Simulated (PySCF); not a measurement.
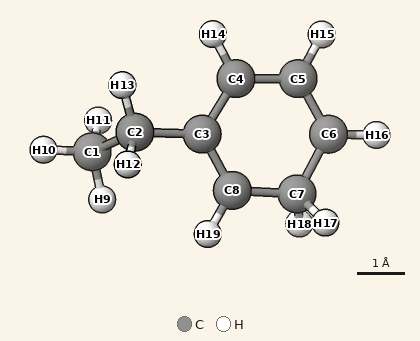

Figure 1. The input geometry (ball-and-stick view, seen at a tilt; atoms are numbered from 1 in the order of the input). Bond lengths as drawn: C–C 1.37 to 1.53 Å and C–H 1.08 to 1.10 Å.

NMR shielding calculation of C$_{8}$H$_{11}$ (charge +1)

System: C$_{8}$H$_{11}$, charge +1.
Method: GIAO PBE0/pcSseg-1 NMR shielding, non-relativistic, gas phase (PySCF 2.14.0).

The geometry comes from this level: GFN2-xTB, NEB image 2 of 0 to 8. It belongs to a series of runs on one base structure; here: NEB image 2 of 0 to 8. Figures and captions count atoms from 1; the log counts them from 0 in places.

### Input
```
{"job": {"kind": "nmr", "xc": "PBE0", "basis": "pcSseg-1", "pop": false}, "charge": 1, "multiplicity": 1}
C     -2.509900     0.213200    -0.710400
C     -1.730700    -0.715700     0.227500
C     -0.287000    -0.324800     0.261800
C      0.262700     0.327900     1.378000
C      1.594200     0.751200     1.424600
C      2.419600     0.535300     0.356000
C      1.931000    -0.146300    -0.835500
C      0.534600    -0.558800    -0.818000
H     -2.133100     0.147200    -1.728200
H     -3.556600    -0.074200    -0.717300
H     -2.437600     1.246200    -0.378500
H     -1.823200    -1.741400    -0.133100
H     -2.158700    -0.665300     1.228500
H     -0.371100     0.508800     2.235000
H      1.960600     1.249400     2.309800
H      3.449500     0.858300     0.376800
H      2.582300    -1.008600    -1.061100
H      2.119300     0.469000    -1.732200
H      0.144300    -1.062100    -1.691400
```

The first line tells a small driver script what to run in PySCF; the rest is the geometry in Å.

Machine: 1 CPU thread, shared host.

Command:
```bash
OMP_NUM_THREADS=1 python <driver script> task.json out
```

### Log
```
coarse grid: 15512 points
cycle   1  E = -310.6825110529  dE =  1.393e+00  |g| = 3.142e-01  |ddm| = 3.984e+00
cycle   2  E = -310.6817574622  dE =  7.536e-04  |g| = 3.327e-01  |ddm| = 7.301e-01
cycle   3  E = -310.7103209752  dE = -2.856e-02  |g| = 5.666e-02  |ddm| = 3.190e-01
cycle   4  E = -310.7107047592  dE = -3.838e-04  |g| = 4.054e-02  |ddm| = 7.604e-02
cycle   5  E = -310.7111406349  dE = -4.359e-04  |g| = 8.210e-03  |ddm| = 4.258e-02
cycle   6  E = -310.7111584749  dE = -1.784e-05  |g| = 2.503e-03  |ddm| = 1.009e-02
cycle   7  E = -310.7111599488  dE = -1.474e-06  |g| = 6.712e-04  |ddm| = 2.554e-03
final grid: 148760 points
cycle   8  E = -310.7588086490  dE = -4.274e-05  |g| = 7.928e-03  |ddm| = 4.565e-02
cycle   9  E = -310.7588074102  dE =  1.239e-06  |g| = 8.357e-03  |ddm| = 1.487e-02
cycle  10  E = -310.7588254161  dE = -1.801e-05  |g| = 8.365e-04  |ddm| = 7.503e-03
cycle  11  E = -310.7588255568  dE = -1.407e-07  |g| = 4.305e-04  |ddm| = 1.106e-03
cycle  12  E = -310.7588256074  dE = -5.059e-08  |g| = 7.044e-05  |ddm| = 4.382e-04
cycle  13  E = -310.7588256084  dE = -1.019e-09  |g| = 3.474e-05  |ddm| = 8.990e-05
cycle  14  E = -310.7588256087  dE = -2.993e-10  |g| = 7.494e-06  |ddm| = 3.621e-05
```

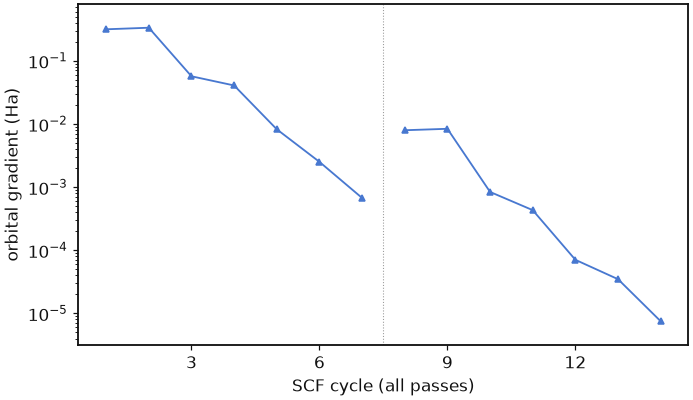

Figure 2. Convergence of the self-consistent field: orbital gradient against the SCF cycle. The dotted line marks the change from a coarse to the final integration grid. The first 7 cycles use a coarse grid, the final grid takes over at cycle 8, and the field converges after 14 cycles in all.

```
converged SCF energy = -310.7588256087

GIAO shielding tensors (ppm)
atom      isotropic    diamagn.    paramagn.     s11        s22        s33       span
  0 C      164.317     247.444     -83.127    145.120    162.284    185.548     40.428
  1 C      153.220     245.689     -92.469    141.152    145.903    172.605     31.453
  2 C       22.805     263.986    -241.181    -72.033    -33.544    173.992    246.025
  3 C        3.198     252.629    -249.431   -105.034    -45.660    160.287    265.321
  4 C       43.870     253.337    -209.467    -65.901     20.199    177.312    243.213
  5 C       -4.991     257.316    -262.307   -142.180    -49.012    176.219    318.398
  6 C      133.424     255.284    -121.860     77.626    139.385    183.262    105.635
  7 C       -8.394     255.772    -264.166   -143.978    -47.878    166.674    310.652
  8 H       30.511      30.251       0.260     25.893     29.632     36.008     10.115
  9 H       29.634      26.795       2.839     25.213     26.250     37.439     12.226
 10 H       30.275      29.817       0.458     26.348     29.030     35.447      9.099
 11 H       28.400      29.795      -1.395     25.077     26.505     33.618      8.541
 12 H       28.770      30.649      -1.879     24.395     27.625     34.289      9.893
 13 H       22.249      32.197      -9.948     18.739     20.178     27.830      9.091
 14 H       23.041      28.605      -5.564     20.349     22.791     25.984      5.634
 15 H       22.106      27.926      -5.821     19.195     20.576     26.546      7.351
 16 H       26.328      26.087       0.241     21.148     24.851     32.986     11.838
 17 H       26.412      27.255      -0.843     21.307     25.067     32.862     11.555
 18 H       22.088      33.332     -11.243     17.035     20.305     28.925     11.890
```

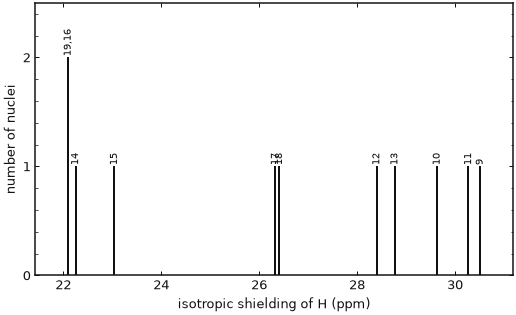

Figure 3. Isotropic shieldings of the hydrogen nuclei in this fixed geometry, labelled by atom number; shielding grows to the right, so chemical shift grows to the left. The least shielded is H19 (22.1 ppm), the most shielded H9 (30.5 ppm).

### Key numbers

| quantity | value |
| --- | --- |
| outcome | converged |
| total energy | −310.758826 hartree |
| HOMO | −12.62 eV |
| LUMO | −8.32 eV |
| isotropic shielding, C | −8.4 to 164.3 ppm |
| isotropic shielding, H | 22.1 to 30.5 ppm |
| wall time | 71 s |
| peak memory | 0.91 GiB |

Hardware used: one thread of AMD EPYC. The machine was shared with other jobs.
